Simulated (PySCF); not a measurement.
```xyz
11
charge 0, multiplicity 1
C     2.4028   -0.6923   -0.0631
C     1.2714   -0.2555   -0.0889
C    -0.0727    0.2158   -0.1214
C    -0.3139    1.5349   -0.1829
F    -1.5431    2.0240   -0.2087
C    -1.1882   -0.7908   -0.0732
F    -1.1060   -1.5485    1.0642
H     3.4053   -1.0774   -0.0330
H     0.4618    2.3040   -0.2278
H    -1.1187   -1.4653   -0.9437
H    -2.1597   -0.2744   -0.0970
```

Work out the structure from the coordinates.

It has 11 atoms: 5 carbon, 4 hydrogen and 2 fluorine (C₅H₄F₂). Its SMILES string is `C#C/C(=C/F)CF`. It has no ring. Among its groups: alkene, alkyne, C–F bond. The point group is C1. Coordination: 2 C linear; 2 C trigonal planar; 1 C tetrahedral.

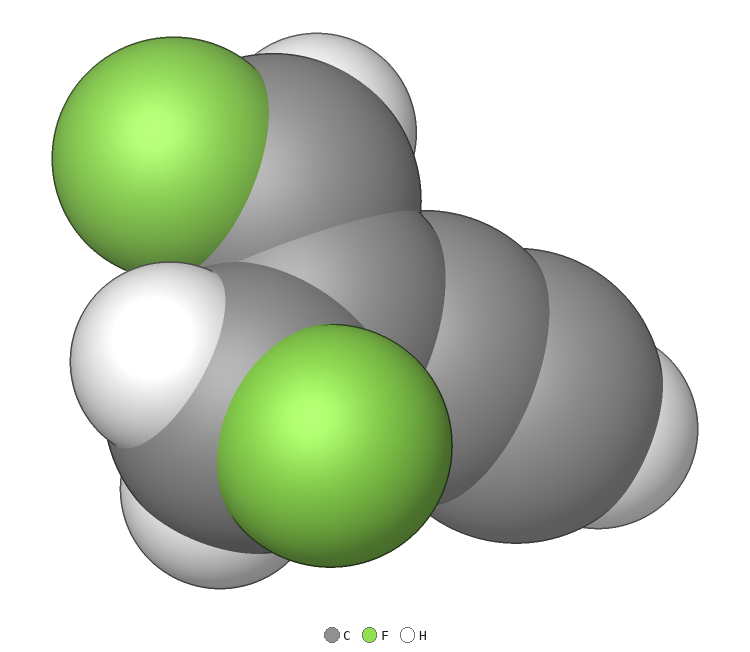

The picture comes from a calculation with PySCF.

Run time: the TDDFT PBE0/def2-SVPD run behind this (11 atoms in its input) took 1.9 min of wall time on one thread of Arm Neoverse V1, with a peak memory of 0.81 GiB. The host was shared with other jobs.
